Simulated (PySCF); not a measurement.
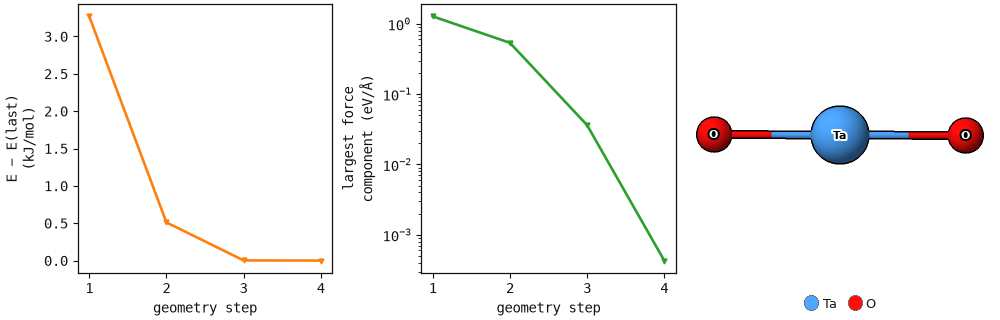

Beside the plot: the molecule at the start.

History of a geometry optimisation. The run: TaO2 molecule, multiplicity 2, by UKS-based PBE0, Ta def2-TZVP with ECP60, O def2-TZVP; non-relativistic Hamiltonian with scalar-relativistic core potentials; density fitting (PySCF). The start has point group D∞h, which is kept. A held symmetry can leave a saddle point.

The optimisation met its thresholds at geometry 4, counting the start as the first. The energy fell by about 3.3 kJ/mol from the first step to the last. The largest force component goes from about 1.3 eV/Å at the start to 4 × 10⁻⁴ eV/Å at the end.

Timing: the PySCF run behind this (3 atoms in its input) took 5.7 s on 4 threads (processor not recorded).
